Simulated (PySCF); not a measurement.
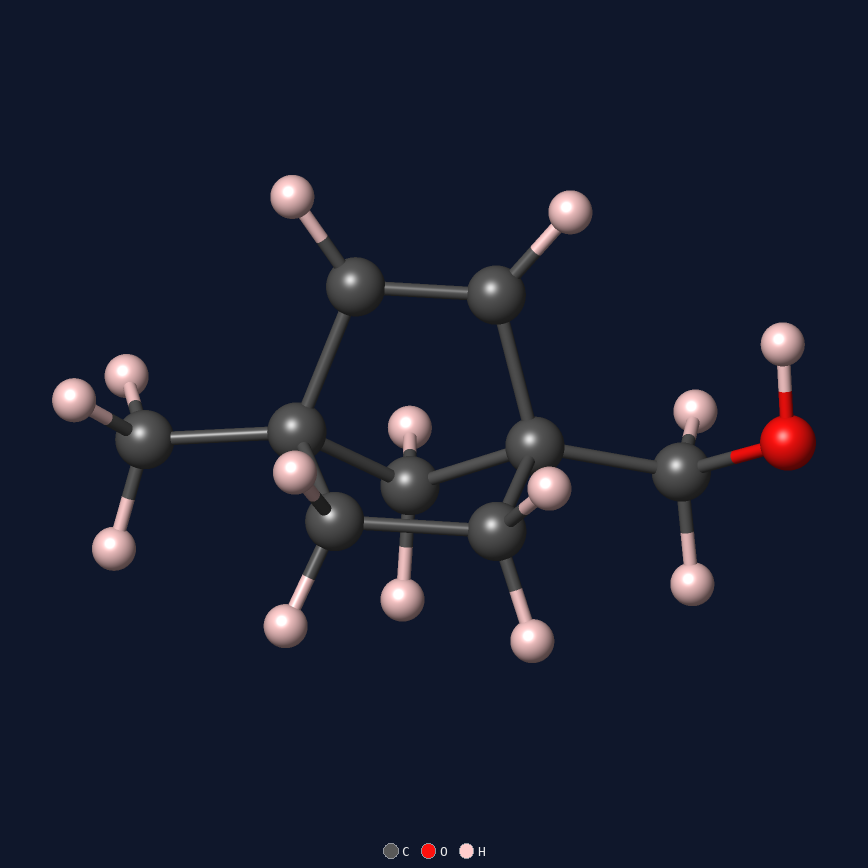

The picture comes from a calculation with PySCF.

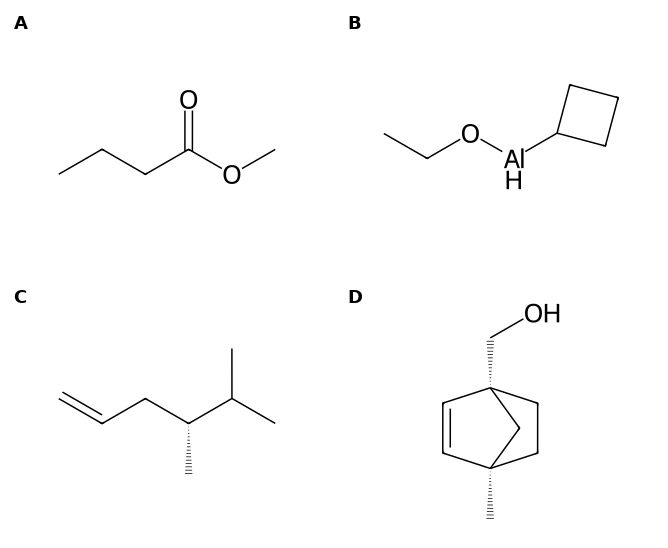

### The first picture shows one of the molecules drawn in the second. Which?

D, `C[C@@]12C=C[C@@](CO)(CC1)C2`.

Run times: 4 timed runs behind this (inputs of 17 to 24 atoms) needed 92 s to 4.9 min of wall time each, on one thread (processor not recorded).
